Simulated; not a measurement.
C2H8Si: several calculations on one system

## 1. Relaxation

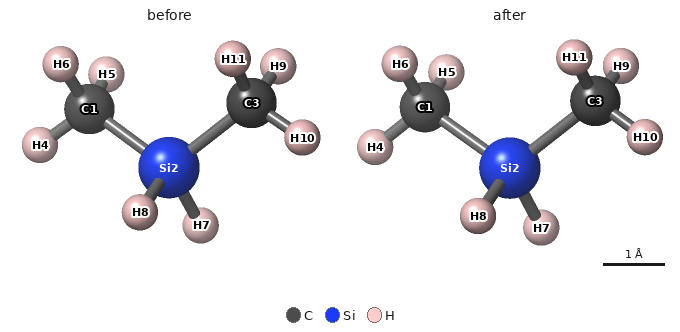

The structure of C2H8Si before (left) and after (right) a relaxation, at one scale.

A ball-and-stick model, seen from a free direction.

The run was meant to prepare an end point of a later path (torsion) calculation, from a guessed geometry; whether the relaxed structure still is that end point isn't judged here.

The calculation used an electronic-structure code, RKS PBE-D4/def2-SVP. Settings: no spin polarisation; force threshold 0.015 eV/Å; at most 40 steps.

**What changed between the two?**

The largest moves after the best rigid fit, 0.090 Å, are those of C1 and H4. By element the largest moves are H 0.090 Å, C 0.089 Å, Si 0.017 Å. Near-neighbour distances that change, for instance: C1–Si2 1.790 → 1.892 Å, Si2–C3 1.820 → 1.892 Å, Si2–H8 1.446 → 1.509 Å, C1–H4 1.071 → 1.109 Å. Among the angles between lasting bonds that change: H4–C1–H5 102.5° → 107.9°, Si2–C1–H5 115.1° → 111.0°, H4–C1–H6 104.3° → 107.9°. After 4 geometry steps the energy has fallen by 6.50 kcal/mol. Largest force component: 2.7 eV/Å at the start, 0.0094 eV/Å at the end.

## 2. Relaxation

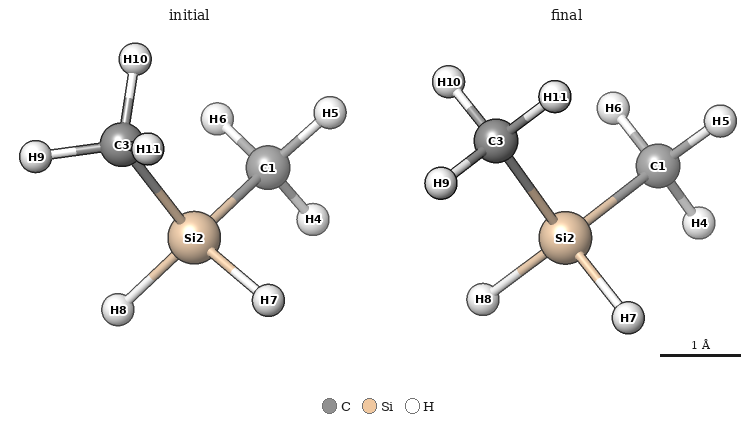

The structure of C2H8Si before (left) and after (right) a relaxation, at one scale.

The picture is a ball-and-stick view, seen from a free direction.

The run was meant to prepare an end point of a later path (torsion) calculation, from a guessed geometry; whether the relaxed structure still is that end point isn't judged here.

Theory: RKS PBE-D4/def2-SVP. Settings: no spin polarisation; force threshold 0.015 eV/Å; at most 40 steps.

What changed between the two?

Answer. The atom that moves furthest after the best rigid fit is H10 (0.89 Å). Largest moves by element: H 0.89 Å, C 0.15 Å, Si 0.10 Å. Among the contacts that change: C1–Si2 1.790 → 1.892 Å, Si2–C3 1.820 → 1.892 Å, Si2–H8 1.446 → 1.509 Å, C1–H4 1.071 → 1.109 Å. Among the angles between lasting bonds that change: H4–C1–H5 102.5° → 107.9°, Si2–C1–H5 115.1° → 110.9°, H4–C1–H6 104.3° → 107.9°. Among other motions, groups turn about Si2–C3 by about 60°. Over 10 accepted moves (11 points after the start) the energy falls by 8.49 kcal/mol. Largest force component: 2.6 eV/Å at the start, 0.0015 eV/Å at the end. The line search rejected the trial step at point 8 of the run, counted from 0. The forces were under the threshold at step 7 (counted from 0), but the run went on from there. Cost: 29 s on 1 thread of Arm Neoverse V1 (shared host), peak memory 0.11 GiB.

## 3. Path

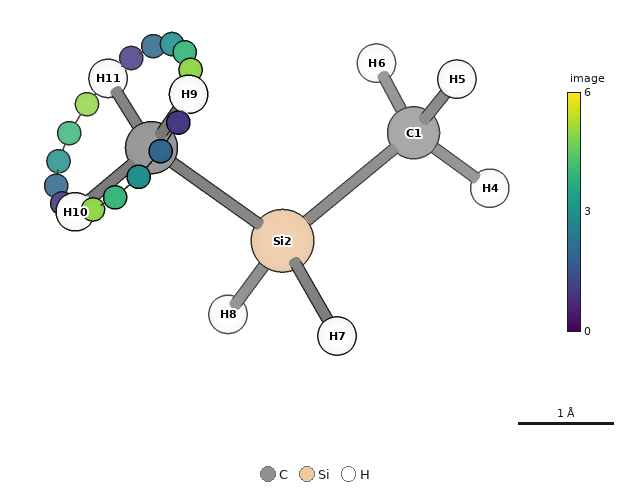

NEB run on C2H8Si. Images are numbered from 0 (start) to 6 (end). The start is drawn whole; smaller spheres mark the moving atoms (H) in the later images, joined by lines and coloured by the number of the image. A ball-and-stick model, seen at a tilt.

All numbers below come from an electronic-structure code, RKS PBE-D4/def2-SVP. Set-up: 5 movable images; climbing image; force threshold 0.05 eV/Å; iteration limit 60; starting path by image-dependent pair potential.

Describe the path and its energy.

The motion is a rotation about the C–Si bond by about 120°. No bond forms or breaks between the ends. The two ends have the same energy, and the highest point, image 3, lies 6.5 kJ/mol above the start. The band converged in 3 iterations. The largest component of the band force went from 0.43 to 0.046 eV/Å. The climbing image converged on the top of the path. Its vibrational analysis gives one imaginary mode (163i cm⁻¹), as a transition state must have.

The run took 48 s on 1 thread of Arm Neoverse V1, with other jobs on the host, peak memory 0.11 GiB.
